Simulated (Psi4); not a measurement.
## Single-point calculation of PO

The run: single-point calculation of PO (Phosphorus monoxide), multiplicity 2, SMILES O=[P]. Method and program: MP2/cc-pVTZ, UHF (Psi4 1.11).

The geometry was optimised with M06-2X/def2-SVP.

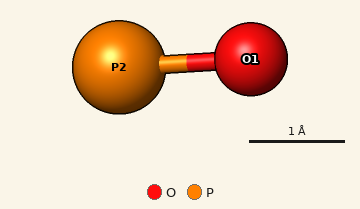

**Figure 1.** The structure (ball-and-stick view, seen at a tilt; atoms are numbered from 1 in the order of the input). Bond lengths as drawn: O–P 1.48 Å.

## The input (run.py)
```python
import psi4

psi4.set_memory(1600000000)
psi4.set_num_threads(1)
psi4.core.set_output_file('psi4.out', False)

molecule = psi4.geometry("""
0 2
O      0.000000     0.000000    -0.019248
P      0.000000     0.000000     1.465030
""")

psi4.set_options(dict(basis='cc-pVTZ', reference='uhf', freeze_core=True))

e_tot, wfn = psi4.energy("mp2", return_wfn=True)
print(f'total energy {e_tot:.8f} hartree = {e_tot * 27.211386:.5f} eV')
```

Run on 1 thread of AMD EPYC (Zen 3), 64 GiB of memory available, shared host.

Launch command:
```bash
python run.py
```

## The program's output
```
SCF Algorithm Type (re)set to DF.

   => Loading Basis Set <=

    Name: CC-PVTZ
    Role: ORBITAL
    Keyword: BASIS

         ---------------------------------------------------------
                                   SCF
                              UHF Reference
                        1 Threads,   1525 MiB Core
         ---------------------------------------------------------

  ==> Geometry <==

    Molecular point group: c2v
    Full point group: C_inf_v

    Geometry (in Angstrom), charge = 0, multiplicity = 2:

       Center              X                  Y                   Z               Mass
    ------------   -----------------  -----------------  -----------------  -----------------
         O            0.000000000000     0.000000000000    -0.978815602692    15.994914619570
         P            0.000000000000     0.000000000000     0.505462397308    30.973761998420

  Running in c2v symmetry.

  Rotational constants: A = ************  B =      0.72543  C =      0.72543 [cm^-1]
  Rotational constants: A = ************  B =  21747.99073  C =  21747.99073 [MHz]
  Nuclear repulsion =   42.782595497878440

  Charge       = 0
  Multiplicity = 2
  Electrons    = 23
  Nalpha       = 12
  Nbeta        = 11

  ==> Algorithm <==

  SCF Algorithm Type is DF.
  DIIS enabled.
  MOM disabled.
  Fractional occupation disabled.
  Guess Type is SAD.
  Energy threshold   = 1.00e-08
  Density threshold  = 1.00e-08
  Integral threshold = 1.00e-12

  ==> Primary Basis <==

  Basis Set: CC-PVTZ
    Blend: CC-PVTZ
    Number of shells: 22
    Number of basis functions: 64
    Number of Cartesian functions: 74
    Spherical Harmonics?: true
    Max angular momentum: 3

   => Loading Basis Set <=

    Name: (CC-PVTZ AUX)
    Role: JKFIT
    Keyword: DF_BASIS_SCF

  ==> Integral Setup <==

  DFHelper Memory: AOs need 0.007 GiB; user supplied 1.118 GiB.
  SCF_SUBTYPE=INCORE selected. In-core MEM_DF algorithm will be used.
  Using in-core AOs.

  ==> MemDFJK: Density-Fitted J/K Matrices <==

    J tasked:                   Yes
    K tasked:                   Yes
    wK tasked:                   No
    Memory [MiB]:              1144
    Algorithm:                 Core
    Schwarz Cutoff:           1E-12
    Mask sparsity (%):       0.0000
    Fitting Condition:        1E-10

   => Auxiliary Basis Set <=

  Basis Set: (CC-PVTZ AUX)
    Blend: CC-PVTZ-JKFIT
    Number of shells: 62
    Number of basis functions: 200
    Number of Cartesian functions: 241
    Spherical Harmonics?: true
    Max angular momentum: 4

  Minimum eigenvalue in the overlap matrix is 4.3458037327E-03.
  Reciprocal condition number of the overlap matrix is 1.1488161210E-03.
    Using symmetric orthogonalization.

  ==> Pre-Iterations <==

  SCF Guess: Superposition of Atomic Densities via on-the-fly atomic UHF (no occupation information).

   -------------------------
    Irrep   Nso     Nmo
   -------------------------
     A1        28      28
     A2         6       6
     B1        15      15
     B2        15      15
   -------------------------
    Total      64      64
   -------------------------

  ==> Iterations <==

                           Total Energy        Delta E     RMS |[F,P]|

   @DF-UHF iter SAD:  -414.82743866636059   -4.14827e+02   0.00000e+00
   @DF-UHF iter   1:  -415.52331802386544   -6.95879e-01   1.30784e-02 DIIS/ADIIS
   @DF-UHF iter   2:  -415.53266964032696   -9.35162e-03   1.34292e-02 DIIS/ADIIS
   @DF-UHF iter   3:  -415.61686159748120   -8.41920e-02   1.02689e-03 DIIS/ADIIS
   @DF-UHF iter   4:  -415.61822377116459   -1.36217e-03   3.39738e-04 DIIS/ADIIS
   @DF-UHF iter   5:  -415.61843345953787   -2.09688e-04   1.16230e-04 DIIS/ADIIS
   @DF-UHF iter   6:  -415.61846979608652   -3.63365e-05   4.97476e-05 DIIS
   @DF-UHF iter   7:  -415.61847849728736   -8.70120e-06   2.48695e-05 DIIS
   @DF-UHF iter   8:  -415.61848124046321   -2.74318e-06   1.19465e-05 DIIS
   @DF-UHF iter   9:  -415.61848187546718   -6.35004e-07   9.08216e-06 DIIS
   @DF-UHF iter  10:  -415.61848249902295   -6.23556e-07   7.31153e-06 DIIS
   @DF-UHF iter  11:  -415.61848296504235   -4.66019e-07   6.76134e-06 DIIS
   @DF-UHF iter  12:  -415.61848358410805   -6.19066e-07   6.21097e-06 DIIS
   @DF-UHF iter  13:  -415.61848496861489   -1.38451e-06   4.67942e-06 DIIS
   @DF-UHF iter  14:  -415.61848608606857   -1.11745e-06   2.00595e-06 DIIS
   @DF-UHF iter  15:  -415.61848625876507   -1.72697e-07   4.43374e-07 DIIS
   @DF-UHF iter  16:  -415.61848626100090   -2.23582e-09   1.36801e-07 DIIS
   @DF-UHF iter  17:  -415.61848626107138   -7.04858e-11   3.81307e-08 DIIS
   @DF-UHF iter  18:  -415.61848626107508   -3.69482e-12   1.34143e-08 DIIS
   @DF-UHF iter  19:  -415.61848626107582   -7.38964e-13   3.34434e-09 DIIS
  Energy and wave function converged.

  ==> Post-Iterations <==

   @Spin Contamination Metric:   2.128002162E-02
   @S^2 Expected:                7.500000000E-01
   @S^2 Observed:                7.712800216E-01
   @S   Expected:                5.000000000E-01
   @S   Observed:                5.000000000E-01

    Orbital Energies [Eh]
    ---------------------

    Alpha Occupied:

       1A1   -80.026430     2A1   -20.587609     3A1    -7.565110
       1B1    -5.466002     1B2    -5.455327     4A1    -5.453616
       5A1    -1.358019     6A1    -0.763408     2B1    -0.601595
       7A1    -0.552840     2B2    -0.525072     3B1    -0.337781

    Alpha Virtual:

       3B2     0.011895     8A1     0.159370     9A1     0.350890
       4B1     0.373079     4B2     0.394230     1A2     0.404730
      10A1     0.404818    11A1     0.451708     5B1     0.532193
       5B2     0.561467    12A1     0.700347     6B1     0.858309
       6B2     0.870768    13A1     0.949980    14A1     1.422525
       2A2     1.426893    15A1     1.429711     7B2     1.450023
       7B1     1.451555    16A1     1.465608     3A2     1.465660
       8B2     1.528370     8B1     1.528375    17A1     1.576864
       9B2     1.694966     9B1     1.695006    18A1     1.986614
       4A2     1.986864    19A1     2.064709    10B1     2.150501
      10B2     2.157989    20A1     2.279825    11B2     2.552515
      11B1     2.554184    21A1     2.751247    22A1     3.530739
      12B1     4.226498    12B2     4.240546    23A1     5.283208
      13B2     5.567212    13B1     5.567212     5A2     5.633947
      24A1     5.633950    14B2     5.769520    14B1     5.776608
      25A1     5.958758     6A2     6.778802    26A1     6.778826
      15B2     7.155779    15B1     7.156617    27A1     7.384373
      28A1     9.318812

    Beta Occupied:

       1A1   -80.021046     2A1   -20.574421     3A1    -7.558918
       1B2    -5.453051     4A1    -5.452220     1B1    -5.438075
       5A1    -1.325326     6A1    -0.706487     7A1    -0.512825
       2B2    -0.511928     2B1    -0.497880

    Beta Virtual:

       3B2     0.025068     3B1     0.069657     8A1     0.171098
       9A1     0.365552     4B2     0.398292     4B1     0.431179
      10A1     0.446162     1A2     0.455012    11A1     0.470490
       5B2     0.562797     5B1     0.593427    12A1     0.707354
       6B2     0.875741     6B1     0.885565    13A1     0.963818
      14A1     1.429577     2A2     1.443535    15A1     1.444312
       7B2     1.451267     7B1     1.477754    16A1     1.492601
       3A2     1.494187     8B2     1.562452     8B1     1.562712
      17A1     1.590838     9B2     1.695845     9B1     1.728317
      18A1     2.005352     4A2     2.006506    19A1     2.079756
      10B2     2.162087    10B1     2.196818    20A1     2.285254
      11B2     2.555063    11B1     2.575529    21A1     2.758944
      22A1     3.540129    12B2     4.249505    12B1     4.268345
      23A1     5.291346    13B2     5.580526    13B1     5.580534
      24A1     5.643103     5A2     5.643139    14B2     5.773079
      14B1     5.789040    25A1     5.965914    26A1     6.806387
       6A2     6.806465    15B2     7.161874    15B1     7.180766
      27A1     7.394245    28A1     9.332631

    Final Occupation by Irrep:
             A1    A2    B1    B2
    DOCC [     7,    0,    2,    2 ]
    SOCC [     0,    0,    1,    0 ]
    NA   [     7,    0,    3,    2 ]
    NB   [     7,    0,    2,    2 ]

  @DF-UHF Final Energy:  -415.61848626107582

   => Energetics <=

    Nuclear Repulsion Energy =             42.7825954978784395
    One-Electron Energy =                -660.0571786523671562
    Two-Electron Energy =                 201.6560968934128937
    Total Energy =                       -415.6184862610758159

  UHF NO Occupations:
  HONO-2 :    2 B1 1.9966807
  HONO-1 :    7 A1 1.9930683
  HONO-0 :    3 B1 1.0000000
  LUNO+0 :    8 A1 0.0069317
  LUNO+1 :    4 B1 0.0033193
  LUNO+2 :    3 B2 0.0002222
  LUNO+3 :    9 A1 0.0001435

Computation Completed

Properties will be evaluated at   0.000000,   0.000000,   0.000000 [a0]

Properties computed using the SCF density matrix

 Multipole Moments:

 ------------------------------------------------------------------------------------
     Multipole            Electronic (a.u.)      Nuclear  (a.u.)        Total (a.u.)
 ------------------------------------------------------------------------------------

 L = 1.  Multiply by 2.5417464519 to convert [e a0] to [Debye]
 Dipole X            :          0.0000000            0.0000000            0.0000000
 Dipole Y            :          0.0000000            0.0000000            0.0000000
 Dipole Z            :          1.5088022           -0.4697649            1.0390373
 Magnitude           :                                                    1.0390373

 ------------------------------------------------------------------------------------

	total time  =          1 seconds =       0.02 minutes

  //>>>>>>>>>>>>>>>>>>>>>>>>>>>>>>>>>>>//
  //               DFMP2               //
  //<<<<<<<<<<<<<<<<<<<<<<<<<<<<<<<<<<<//

   => Loading Basis Set <=

    Name: (CC-PVTZ AUX)
    Role: RIFIT
    Keyword: DF_BASIS_MP2

	 --------------------------------------------------------
	                          DF-MP2
	      2nd-Order Density-Fitted Moller-Plesset Theory
	              UMP2 Wavefunction,   1 Threads

	 --------------------------------------------------------

	 --------------------------------------------------------
	                 NBF =    64, NAUX =   203
	 --------------------------------------------------------
	   CLASS    FOCC     OCC    AOCC    AVIR     VIR    FVIR
	   ALPHA       6      12       6      52      52       0
	    BETA       6      11       5      53      53       0
	 --------------------------------------------------------

	-----------------------------------------------------------
	 ==================> DF-MP2 Energies <====================
	-----------------------------------------------------------
	 Reference Energy          =    -415.6184862610758159 [Eh]
	 Singles Energy            =      -0.0000000000000000 [Eh]
	 Same-Spin Energy          =      -0.0916475943588380 [Eh]
	 Opposite-Spin Energy      =      -0.2649843182388771 [Eh]
	 Correlation Energy        =      -0.3566319125977151 [Eh]
	 Total Energy              =    -415.9751181736735361 [Eh]
	-----------------------------------------------------------
	 ================> DF-SCS-MP2 Energies <==================
	-----------------------------------------------------------
	 SCS Same-Spin Scale       =       0.3333333333333333 [-]
	 SCS Opposite-Spin Scale   =       1.2000000000000000 [-]
	 SCS Same-Spin Energy      =      -0.0305491981196127 [Eh]
	 SCS Opposite-Spin Energy  =      -0.3179811818866525 [Eh]
	 SCS Correlation Energy    =      -0.3485303800062651 [Eh]
	 SCS Total Energy          =    -415.9670166410820684 [Eh]
	-----------------------------------------------------------

	total time  =          1 seconds =       0.02 minutes
```

## Standard output
```
total energy -415.97511817 hartree = -11319.25951 eV
```

## Summary

| quantity | value |
| --- | --- |
| outcome | converged |
| total energy | −415.975118 hartree |
| SCF energy | −415.618486 hartree |
| MP2 energy | −415.975118 hartree |
| correlation energy | −0.356632 hartree |
| basis functions | 64 |
| ⟨S²⟩ | 0.771 |
| wall time | 4.2 s |
| peak memory | 0.28 GiB |
